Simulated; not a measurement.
# Nb$_{16}$N$_{15}$ (cell with a defect): what the fields show

Input

```
crystal:
  lattice:
    - [-4.42, 4.42, 4.42]
    - [4.42, -4.42, 4.42]
    - [4.42, 4.42, -4.42]
  atoms:
    - { symbol: Nb, position: [0.0, 0.25, 0.75] }
    - { symbol: Nb, position: [0.0, 0.5, 0.5] }
    - { symbol: Nb, position: [0.0, 0.75, 0.25] }
    - { symbol: Nb, position: [0.25, 0.0, 0.75] }
    - { symbol: Nb, position: [0.0, 0.0, 0.0] }
    - { symbol: Nb, position: [0.25, 0.25, 0.5] }
    - { symbol: Nb, position: [0.25, 0.5, 0.25] }
    - { symbol: Nb, position: [0.5, 0.75, 0.75] }
    - { symbol: Nb, position: [0.25, 0.75, 0.0] }
    - { symbol: Nb, position: [0.5, 0.0, 0.5] }
    - { symbol: Nb, position: [0.5, 0.25, 0.25] }
    - { symbol: Nb, position: [0.75, 0.5, 0.75] }
    - { symbol: Nb, position: [0.5, 0.5, 0.0] }
    - { symbol: Nb, position: [0.75, 0.75, 0.5] }
    - { symbol: Nb, position: [0.75, 0.0, 0.25] }
    - { symbol: Nb, position: [0.75, 0.25, 0.0] }
    - { symbol: "N", position: [0.5, 0.0, 0.0] }
    - { symbol: "N", position: [0.5, 0.25, 0.75] }
    - { symbol: "N", position: [0.75, 0.5, 0.25] }
    - { symbol: "N", position: [0.5, 0.5, 0.5] }
    - { symbol: "N", position: [0.75, 0.75, 0.0] }
    - { symbol: "N", position: [0.75, 0.0, 0.75] }
    - { symbol: "N", position: [0.0, 0.25, 0.25] }
    - { symbol: "N", position: [0.75, 0.25, 0.5] }
    - { symbol: "N", position: [0.0, 0.5, 0.0] }
    - { symbol: "N", position: [0.0, 0.75, 0.75] }
    - { symbol: "N", position: [0.25, 0.0, 0.25] }
    - { symbol: "N", position: [0.0, 0.0, 0.5] }
    - { symbol: "N", position: [0.25, 0.25, 0.0] }
    - { symbol: "N", position: [0.25, 0.5, 0.75] }
    - { symbol: "N", position: [0.25, 0.75, 0.5] }
scf:
  occupations: { method: gaussian, width: 0.1 }
output:
  forces: true
  stress: false
  eigenvalues: true
  write_density: true
  write_potential: true
  elf: true
  volumetric_format: npy
hamiltonian:
  xc: pbe
kpoints:
  mp_grid: { grid: [6, 6, 6] }
relax:
  f_tol: 0.01
  max_steps: 60
  cell: { stress_tol: 0.05 }
```

Run with:

```sh
dft run input.yaml --threads 4 --pin off --max-ram 10240MiB --backend cpu --events-out ev --progress --plain --runs-dir out
```

The fields are those of the relaxed geometry.

Computed without spin polarisation.

Theory: DFT PBE, scalar-relativistic, plane waves, PAW.

Core electrons are frozen (PAW), and the valence fields are smoothed inside the atomic spheres.

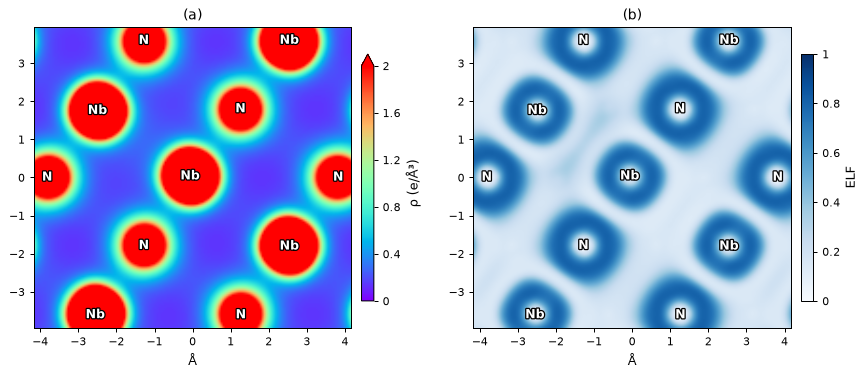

Figure 1. (a) valence electron density; (b) electron localisation function on the (010) plane of the calculation cell.

Question: Read the bonding off the picture.

Answer: Atoms in the plane: Nb and N.
Nb–N (2.21 Å): the density is about 0.53 e/Å³ at the midpoint; the ELF peaks at about 0.80 in the valence shell of N, 0.6 Å from its nucleus, and is about 0.15 at the midpoint; no shared electron pair shows on this line.
Nb–Nb (2.98 Å): ρ is about 0.28 e/Å³ halfway; the ELF is about 0.30 at the midpoint.
Between the atoms the lowest density in this plane is 0.13 e/Å³.
The features right at Nb lie inside the PAW spheres, where the map follows smoothed inner orbitals and isn't to be read closely.

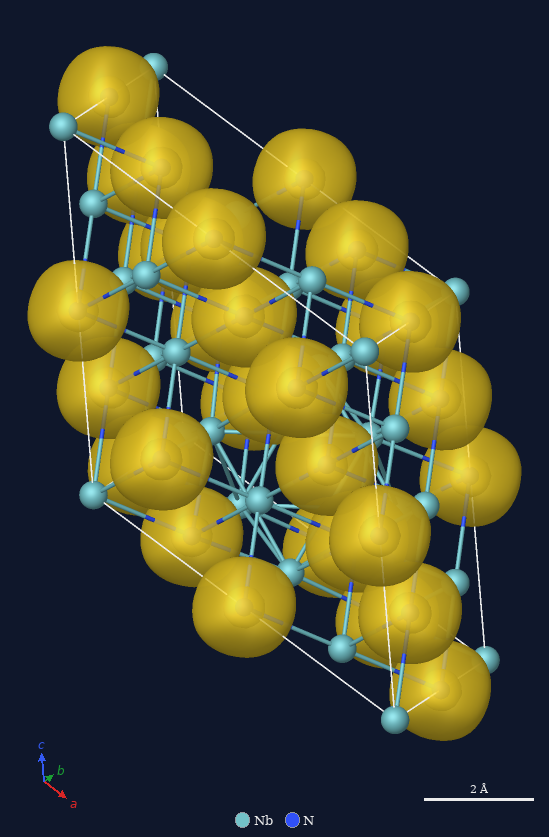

Figure 2. Isosurface of the electron localisation function at 0.6 (yellow), seen slightly off an axis. Core shells and regions of very low density are left out. Sticks mark near contacts.

Question: Identify the bonds, lone pairs and shells in this picture.

Answer: At this value the surface marks out 15 regions wrapped around N (the valence shell of each), counted in one cell of 31 atoms. Any copies at cell faces, edges or corners count once. Profiles from the grid: Nb–N (2.20 Å): the ELF peaks at about 0.80 in the valence shell of N, 0.6 Å from its nucleus, and drops to about 0.15 between the two atoms; no shared electron pair shows on this line.

Question: Does the calculation make it a metal, or give it a gap?

Answer: It is metallic or semimetallic at this level of theory: no gap opens.

The PBE cell relaxation behind this (31 atoms in its input) took 1.9 min of wall time on 4 threads of AMD EPYC 7R43 (Zen 3), with a peak memory of 1.9 GiB. The host was shared with other jobs. The program was a development build.
